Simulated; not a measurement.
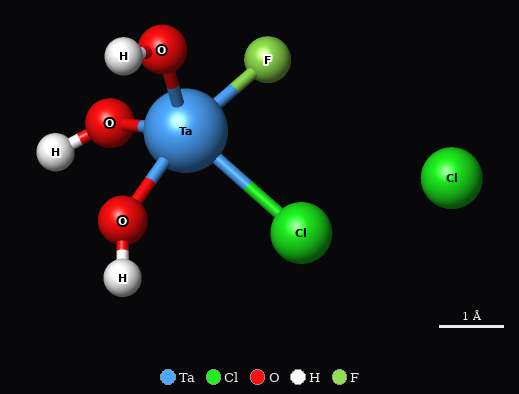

Fig. 1: The input geometry (ball-and-stick view, seen at a tilt). Sticks mark near contacts.

Molecular dynamics of TaH₃Cl₂O₃F (part 1 of 3)

TaH₃Cl₂O₃F, multiplicity 2, computed with UKS PBE/def2-SVP.

It belongs to a series of runs on one base structure; here: dynamics from the highest image of the converged band.

### Input
```yaml
crystal:
  periodic: [false, false, false]
  atoms:
    - { symbol: Ta, position_ang: [0.071623, -0.052269, 0.167444] }
    - { symbol: Cl, position_ang: [2.346901, -0.189526, 0.985694] }
    - { symbol: O, position_ang: [-0.354877, -0.225881, 2.030547] }
    - { symbol: H, position_ang: [-0.038437, -0.324423, 2.94249] }
    - { symbol: F, position_ang: [0.882637, 0.095128, -1.530655] }
    - { symbol: O, position_ang: [-0.867998, 1.587356, -0.035265] }
    - { symbol: H, position_ang: [-1.442839, 2.020584, 0.620938] }
    - { symbol: O, position_ang: [-0.946777, -1.572012, -0.347844] }
    - { symbol: H, position_ang: [-1.54557, -2.096673, 0.213314] }
    - { symbol: Cl, position_ang: [4.258439, -0.061382, -0.940163] }
magnetization:
  spin_polarized: true
  initial_magnetization: 1
basis:
  gaussian: { orbitals: def2-SVP }
hamiltonian:
  xc: pbe
md:
  timestep: 0.5
  n_steps: 200
  ensemble: nve
  temperature: 300.0
  initial_velocities: maxwell_boltzmann
  seed: 3068
```

Run on 4 threads of Arm Neoverse V2, 24 GiB of memory available, shared host.

Launched with:
```bash
dft run input.yaml --threads 4 --pin off --max-ram 5120MiB --backend cpu --events-out ev --progress --plain --runs-dir out
```

### The program's output
```
Engine: dft, aarch64-unknown-linux-gnu
Functional definition: PBE
  parameter kappa = 0.804
  parameter beta = 0.06672455060314922
  exchange = pbe_x(kappa = kappa, mu = beta*pi^2/3)
  correlation = pbe_c(beta = beta)
1445 factors; their error is unknown
mean field evaluation 1: about -35458.6268 eV, gradient 7.3e1 eV
mean field evaluation 2: about -35186.6713 eV, gradient 2.4e2 eV
mean field evaluation 4: about -35473.9995 eV, gradient 3.1e1 eV
mean field evaluation 8: about -35477.4728 eV, gradient 8.7e-1 eV
mean field evaluation 16: about -35477.4066 eV, gradient 1.7e-3 eV
mean field evaluation 32: about -35477.3625 eV, gradient 2.5e0 eV
mean field -35477.40656492 eV, -1303.7706438111 hartree, gradient 3.0e-5 eV, S^2 0.751205; 4 other end points of the search recorded, 0 dependent functions left out
the calculation of the forces begins
reference -35477.40663027 eV, -1303.7706462125 hartree; 42, 41 occupied and 97, 98 virtual orbitals, 1445 factors
md step     0: t =     0.00 fs  T =   300.0 K  F+E_penalty+E_count = -35477.40656492 eV  E_kin = 0.310224 eV  conserved = -35477.09634093 eV  (92 SCF iters)
these checks for a lower state are left out or cut short: starts, cluster_reference, orbital_swaps, neighbouring_geometries, increment
1445 factors; their error is unknown
mean field -35477.40393642 eV, -1303.7705472155 hartree, gradient 2.6e-5 eV, S^2 0.751205; 0 other end points of the search recorded, 0 dependent functions left out
the calculation of the forces begins
reference -35477.40400176 eV, -1303.7705496166 hartree; 42, 41 occupied and 97, 98 virtual orbitals, 1445 factors
md step     1: t =     0.50 fs  T =   297.5 K  F+E_penalty+E_count = -35477.40393642 eV  E_kin = 0.307679 eV  conserved = -35477.09625780 eV  (38 SCF iters)
[... from here on the SCF iterations and repeated set-up lines of each step are left out, up to the last step ...]
md step     2: t =     1.00 fs  T =   291.2 K  F+E_penalty+E_count = -35477.39721892 eV  E_kin = 0.301137 eV  conserved = -35477.09608171 eV  (38 SCF iters)
md step     3: t =     1.50 fs  T =   283.6 K  F+E_penalty+E_count = -35477.38912523 eV  E_kin = 0.293229 eV  conserved = -35477.09589589 eV  (38 SCF iters)
md step     4: t =     2.00 fs  T =   277.3 K  F+E_penalty+E_count = -35477.38256298 eV  E_kin = 0.286790 eV  conserved = -35477.09577285 eV  (38 SCF iters)
md step     5: t =     2.50 fs  T =   274.4 K  F+E_penalty+E_count = -35477.37947343 eV  E_kin = 0.283718 eV  conserved = -35477.09575497 eV  (38 SCF iters)
md step     6: t =     3.00 fs  T =   274.9 K  F+E_penalty+E_count = -35477.38014263 eV  E_kin = 0.284295 eV  conserved = -35477.09584766 eV  (39 SCF iters)
md step     7: t =     3.50 fs  T =   277.6 K  F+E_penalty+E_count = -35477.38311816 eV  E_kin = 0.287100 eV  conserved = -35477.09601824 eV  (39 SCF iters)
md step     8: t =     4.00 fs  T =   280.0 K  F+E_penalty+E_count = -35477.38573795 eV  E_kin = 0.289536 eV  conserved = -35477.09620168 eV  (39 SCF iters)
md step     9: t =     4.50 fs  T =   279.3 K  F+E_penalty+E_count = -35477.38516716 eV  E_kin = 0.288850 eV  conserved = -35477.09631703 eV  (39 SCF iters)
md step    10: t =     5.00 fs  T =   274.0 K  F+E_penalty+E_count = -35477.37967496 eV  E_kin = 0.283379 eV  conserved = -35477.09629626 eV  (39 SCF iters)
md step    11: t =     5.50 fs  T =   264.5 K  F+E_penalty+E_count = -35477.36966110 eV  E_kin = 0.273533 eV  conserved = -35477.09612779 eV  (40 SCF iters)
md step    12: t =     6.00 fs  T =   253.3 K  F+E_penalty+E_count = -35477.35777896 eV  E_kin = 0.261893 eV  conserved = -35477.09588599 eV  (39 SCF iters)
md step    13: t =     6.50 fs  T =   243.7 K  F+E_penalty+E_count = -35477.34775381 eV  E_kin = 0.252047 eV  conserved = -35477.09570705 eV  (40 SCF iters)
md step    14: t =     7.00 fs  T =   238.5 K  F+E_penalty+E_count = -35477.34231423 eV  E_kin = 0.246612 eV  conserved = -35477.09570187 eV  (38 SCF iters)
md step    15: t =     7.50 fs  T =   237.6 K  F+E_penalty+E_count = -35477.34153647 eV  E_kin = 0.245665 eV  conserved = -35477.09587122 eV  (38 SCF iters)
md step    16: t =     8.00 fs  T =   238.6 K  F+E_penalty+E_count = -35477.34283439 eV  E_kin = 0.246730 eV  conserved = -35477.09610466 eV  (38 SCF iters)
md step    17: t =     8.50 fs  T =   238.2 K  F+E_penalty+E_count = -35477.34260398 eV  E_kin = 0.246338 eV  conserved = -35477.09626581 eV  (38 SCF iters)
md step    18: t =     9.00 fs  T =   234.0 K  F+E_penalty+E_count = -35477.33829368 eV  E_kin = 0.242014 eV  conserved = -35477.09627969 eV  (39 SCF iters)
md step    19: t =     9.50 fs  T =   225.7 K  F+E_penalty+E_count = -35477.32959523 eV  E_kin = 0.233437 eV  conserved = -35477.09615804 eV  (38 SCF iters)
md step    20: t =    10.00 fs  T =   215.0 K  F+E_penalty+E_count = -35477.31832155 eV  E_kin = 0.222352 eV  conserved = -35477.09596977 eV  (39 SCF iters)
md step    21: t =    10.50 fs  T =   204.6 K  F+E_penalty+E_count = -35477.30736933 eV  E_kin = 0.211572 eV  conserved = -35477.09579707 eV  (39 SCF iters)
md step    22: t =    11.00 fs  T =   197.0 K  F+E_penalty+E_count = -35477.29942998 eV  E_kin = 0.203726 eV  conserved = -35477.09570433 eV  (40 SCF iters)
md step    23: t =    11.50 fs  T =   193.6 K  F+E_penalty+E_count = -35477.29596076 eV  E_kin = 0.200239 eV  conserved = -35477.09572196 eV  (40 SCF iters)
md step    24: t =    12.00 fs  T =   194.2 K  F+E_penalty+E_count = -35477.29668731 eV  E_kin = 0.200845 eV  conserved = -35477.09584278 eV  (40 SCF iters)
md step    25: t =    12.50 fs  T =   197.0 K  F+E_penalty+E_count = -35477.29971882 eV  E_kin = 0.203695 eV  conserved = -35477.09602415 eV  (39 SCF iters)
md step    26: t =    13.00 fs  T =   199.3 K  F+E_penalty+E_count = -35477.30224177 eV  E_kin = 0.206046 eV  conserved = -35477.09619529 eV  (39 SCF iters)
md step    27: t =    13.50 fs  T =   198.6 K  F+E_penalty+E_count = -35477.30164745 eV  E_kin = 0.205371 eV  conserved = -35477.09627663 eV  (40 SCF iters)
md step    28: t =    14.00 fs  T =   193.9 K  F+E_penalty+E_count = -35477.29677140 eV  E_kin = 0.200558 eV  conserved = -35477.09621324 eV  (40 SCF iters)
md step    29: t =    14.50 fs  T =   186.3 K  F+E_penalty+E_count = -35477.28870303 eV  E_kin = 0.192686 eV  conserved = -35477.09601665 eV  (40 SCF iters)
md step    30: t =    15.00 fs  T =   178.7 K  F+E_penalty+E_count = -35477.28054511 eV  E_kin = 0.184762 eV  conserved = -35477.09578328 eV  (40 SCF iters)
md step    31: t =    15.50 fs  T =   174.3 K  F+E_penalty+E_count = -35477.27590302 eV  E_kin = 0.180251 eV  conserved = -35477.09565165 eV  (40 SCF iters)
md step    32: t =    16.00 fs  T =   175.1 K  F+E_penalty+E_count = -35477.27679080 eV  E_kin = 0.181083 eV  conserved = -35477.09570753 eV  (41 SCF iters)
md step    33: t =    16.50 fs  T =   180.3 K  F+E_penalty+E_count = -35477.28235198 eV  E_kin = 0.186436 eV  conserved = -35477.09591638 eV  (41 SCF iters)
md step    34: t =    17.00 fs  T =   186.9 K  F+E_penalty+E_count = -35477.28937585 eV  E_kin = 0.193226 eV  conserved = -35477.09614984 eV  (42 SCF iters)
md step    35: t =    17.50 fs  T =   191.4 K  F+E_penalty+E_count = -35477.29422248 eV  E_kin = 0.197942 eV  conserved = -35477.09628080 eV  (41 SCF iters)
md step    36: t =    18.00 fs  T =   192.0 K  F+E_penalty+E_count = -35477.29477291 eV  E_kin = 0.198515 eV  conserved = -35477.09625777 eV  (40 SCF iters)
md step    37: t =    18.50 fs  T =   188.7 K  F+E_penalty+E_count = -35477.29127170 eV  E_kin = 0.195159 eV  conserved = -35477.09611297 eV  (41 SCF iters)
md step    38: t =    19.00 fs  T =   183.7 K  F+E_penalty+E_count = -35477.28588705 eV  E_kin = 0.189963 eV  conserved = -35477.09592436 eV  (42 SCF iters)
md step    39: t =    19.50 fs  T =   179.6 K  F+E_penalty+E_count = -35477.28152327 eV  E_kin = 0.185751 eV  conserved = -35477.09577230 eV  (42 SCF iters)
md step    40: t =    20.00 fs  T =   178.7 K  F+E_penalty+E_count = -35477.28055025 eV  E_kin = 0.184837 eV  conserved = -35477.09571282 eV  (42 SCF iters)
md step    41: t =    20.50 fs  T =   181.9 K  F+E_penalty+E_count = -35477.28390257 eV  E_kin = 0.188137 eV  conserved = -35477.09576525 eV  (42 SCF iters)
md step    42: t =    21.00 fs  T =   188.4 K  F+E_penalty+E_count = -35477.29075888 eV  E_kin = 0.194847 eV  conserved = -35477.09591157 eV  (41 SCF iters)
md step    43: t =    21.50 fs  T =   196.1 K  F+E_penalty+E_count = -35477.29883429 eV  E_kin = 0.202735 eV  conserved = -35477.09609971 eV  (41 SCF iters)
md step    44: t =    22.00 fs  T =   202.1 K  F+E_penalty+E_count = -35477.30521750 eV  E_kin = 0.208963 eV  conserved = -35477.09625474 eV  (41 SCF iters)
md step    45: t =    22.50 fs  T =   204.3 K  F+E_penalty+E_count = -35477.30756277 eV  E_kin = 0.211263 eV  conserved = -35477.09630019 eV  (112 SCF iters)
md step    46: t =    23.00 fs  T =   202.2 K  F+E_penalty+E_count = -35477.30526505 eV  E_kin = 0.209069 eV  conserved = -35477.09619606 eV  (41 SCF iters)
md step    47: t =    23.50 fs  T =   197.3 K  F+E_penalty+E_count = -35477.30002895 eV  E_kin = 0.204051 eV  conserved = -35477.09597762 eV  (41 SCF iters)
md step    48: t =    24.00 fs  T =   192.9 K  F+E_penalty+E_count = -35477.29526379 eV  E_kin = 0.199503 eV  conserved = -35477.09576109 eV  (41 SCF iters)
md step    49: t =    24.50 fs  T =   192.1 K  F+E_penalty+E_count = -35477.29429228 eV  E_kin = 0.198611 eV  conserved = -35477.09568095 eV  (41 SCF iters)
md step    50: t =    25.00 fs  T =   195.9 K  F+E_penalty+E_count = -35477.29833172 eV  E_kin = 0.202539 eV  conserved = -35477.09579245 eV  (41 SCF iters)
md step    51: t =    25.50 fs  T =   202.7 K  F+E_penalty+E_count = -35477.30567827 eV  E_kin = 0.209653 eV  conserved = -35477.09602553 eV  (40 SCF iters)
md step    52: t =    26.00 fs  T =   209.4 K  F+E_penalty+E_count = -35477.31275272 eV  E_kin = 0.216514 eV  conserved = -35477.09623900 eV  (41 SCF iters)
md step    53: t =    26.50 fs  T =   212.7 K  F+E_penalty+E_count = -35477.31622212 eV  E_kin = 0.219901 eV  conserved = -35477.09632159 eV  (41 SCF iters)
md step    54: t =    27.00 fs  T =   211.3 K  F+E_penalty+E_count = -35477.31472329 eV  E_kin = 0.218474 eV  conserved = -35477.09624935 eV  (41 SCF iters)
md step    55: t =    27.50 fs  T =   206.2 K  F+E_penalty+E_count = -35477.30928922 eV  E_kin = 0.213214 eV  conserved = -35477.09607514 eV  (42 SCF iters)
md step    56: t =    28.00 fs  T =   199.9 K  F+E_penalty+E_count = -35477.30257742 eV  E_kin = 0.206693 eV  conserved = -35477.09588429 eV  (41 SCF iters)
md step    57: t =    28.50 fs  T =   195.1 K  F+E_penalty+E_count = -35477.29755302 eV  E_kin = 0.201800 eV  conserved = -35477.09575296 eV  (41 SCF iters)
md step    58: t =    29.00 fs  T =   193.9 K  F+E_penalty+E_count = -35477.29627263 eV  E_kin = 0.200546 eV  conserved = -35477.09572706 eV  (41 SCF iters)
md step    59: t =    29.50 fs  T =   196.6 K  F+E_penalty+E_count = -35477.29914617 eV  E_kin = 0.203333 eV  conserved = -35477.09581313 eV  (41 SCF iters)
md step    60: t =    30.00 fs  T =   202.0 K  F+E_penalty+E_count = -35477.30482302 eV  E_kin = 0.208843 eV  conserved = -35477.09598039 eV  (41 SCF iters)
md step    61: t =    30.50 fs  T =   207.5 K  F+E_penalty+E_count = -35477.31068994 eV  E_kin = 0.214524 eV  conserved = -35477.09616634 eV  (41 SCF iters)
md step    62: t =    31.00 fs  T =   210.4 K  F+E_penalty+E_count = -35477.31387510 eV  E_kin = 0.217584 eV  conserved = -35477.09629090 eV  (41 SCF iters)
md step    63: t =    31.50 fs  T =   209.1 K  F+E_penalty+E_count = -35477.31251382 eV  E_kin = 0.216230 eV  conserved = -35477.09628341 eV  (41 SCF iters)
md step    64: t =    32.00 fs  T =   203.7 K  F+E_penalty+E_count = -35477.30681824 eV  E_kin = 0.210693 eV  conserved = -35477.09612535 eV  (41 SCF iters)
md step    65: t =    32.50 fs  T =   196.7 K  F+E_penalty+E_count = -35477.29930251 eV  E_kin = 0.203418 eV  conserved = -35477.09588436 eV  (41 SCF iters)
md step    66: t =    33.00 fs  T =   191.5 K  F+E_penalty+E_count = -35477.29369580 eV  E_kin = 0.197999 eV  conserved = -35477.09569725 eV  (41 SCF iters)
md step    67: t =    33.50 fs  T =   190.7 K  F+E_penalty+E_count = -35477.29286064 eV  E_kin = 0.197177 eV  conserved = -35477.09568381 eV  (41 SCF iters)
md step    68: t =    34.00 fs  T =   194.5 K  F+E_penalty+E_count = -35477.29700109 eV  E_kin = 0.201146 eV  conserved = -35477.09585470 eV  (41 SCF iters)
md step    69: t =    34.50 fs  T =   200.6 K  F+E_penalty+E_count = -35477.30351130 eV  E_kin = 0.207411 eV  conserved = -35477.09609987 eV  (41 SCF iters)
md step    70: t =    35.00 fs  T =   205.3 K  F+E_penalty+E_count = -35477.30861468 eV  E_kin = 0.212340 eV  conserved = -35477.09627462 eV  (41 SCF iters)
md step    71: t =    35.50 fs  T =   206.2 K  F+E_penalty+E_count = -35477.30955733 eV  E_kin = 0.213262 eV  conserved = -35477.09629551 eV  (42 SCF iters)
md step    72: t =    36.00 fs  T =   202.8 K  F+E_penalty+E_count = -35477.30592360 eV  E_kin = 0.209751 eV  conserved = -35477.09617273 eV  (40 SCF iters)
md step    73: t =    36.50 fs  T =   196.9 K  F+E_penalty+E_count = -35477.29954061 eV  E_kin = 0.203561 eV  conserved = -35477.09597950 eV  (41 SCF iters)
md step    74: t =    37.00 fs  T =   191.1 K  F+E_penalty+E_count = -35477.29337839 eV  E_kin = 0.197575 eV  conserved = -35477.09580375 eV  (41 SCF iters)
md step    75: t =    37.50 fs  T =   188.1 K  F+E_penalty+E_count = -35477.29017538 eV  E_kin = 0.194463 eV  conserved = -35477.09571262 eV  (41 SCF iters)
md step    76: t =    38.00 fs  T =   189.2 K  F+E_penalty+E_count = -35477.29135935 eV  E_kin = 0.195622 eV  conserved = -35477.09573710 eV  (41 SCF iters)
md step    77: t =    38.50 fs  T =   194.1 K  F+E_penalty+E_count = -35477.29654460 eV  E_kin = 0.200677 eV  conserved = -35477.09586790 eV  (40 SCF iters)
md step    78: t =    39.00 fs  T =   200.8 K  F+E_penalty+E_count = -35477.30368047 eV  E_kin = 0.207622 eV  conserved = -35477.09605849 eV  (40 SCF iters)
md step    79: t =    39.50 fs  T =   206.5 K  F+E_penalty+E_count = -35477.30980256 eV  E_kin = 0.213568 eV  conserved = -35477.09623439 eV  (41 SCF iters)
md step    80: t =    40.00 fs  T =   208.8 K  F+E_penalty+E_count = -35477.31222591 eV  E_kin = 0.215914 eV  conserved = -35477.09631220 eV  (41 SCF iters)
md step    81: t =    40.50 fs  T =   206.6 K  F+E_penalty+E_count = -35477.30984063 eV  E_kin = 0.213604 eV  conserved = -35477.09623668 eV  (40 SCF iters)
md step    82: t =    41.00 fs  T =   201.0 K  F+E_penalty+E_count = -35477.30392064 eV  E_kin = 0.207895 eV  conserved = -35477.09602575 eV  (41 SCF iters)
md step    83: t =    41.50 fs  T =   195.3 K  F+E_penalty+E_count = -35477.29778090 eV  E_kin = 0.201993 eV  conserved = -35477.09578767 eV  (40 SCF iters)
md step    84: t =    42.00 fs  T =   192.8 K  F+E_penalty+E_count = -35477.29508895 eV  E_kin = 0.199420 eV  conserved = -35477.09566920 eV  (41 SCF iters)
md step    85: t =    42.50 fs  T =   195.2 K  F+E_penalty+E_count = -35477.29765343 eV  E_kin = 0.201903 eV  conserved = -35477.09575093 eV  (41 SCF iters)
md step    86: t =    43.00 fs  T =   201.4 K  F+E_penalty+E_count = -35477.30422869 eV  E_kin = 0.208248 eV  conserved = -35477.09598050 eV  (41 SCF iters)
md step    87: t =    43.50 fs  T =   208.0 K  F+E_penalty+E_count = -35477.31129151 eV  E_kin = 0.215077 eV  conserved = -35477.09621480 eV  (42 SCF iters)
md step    88: t =    44.00 fs  T =   211.7 K  F+E_penalty+E_count = -35477.31519041 eV  E_kin = 0.218865 eV  conserved = -35477.09632563 eV  (42 SCF iters)
md step    89: t =    44.50 fs  T =   210.7 K  F+E_penalty+E_count = -35477.31411362 eV  E_kin = 0.217840 eV  conserved = -35477.09627371 eV  (42 SCF iters)
```

The PBE/def2-SVP dynamics run behind this (10 atoms in its input) took 12 min (wall time) on 4 threads of Arm Neoverse V2. The machine was shared, so the time is rough. The program was a development build.
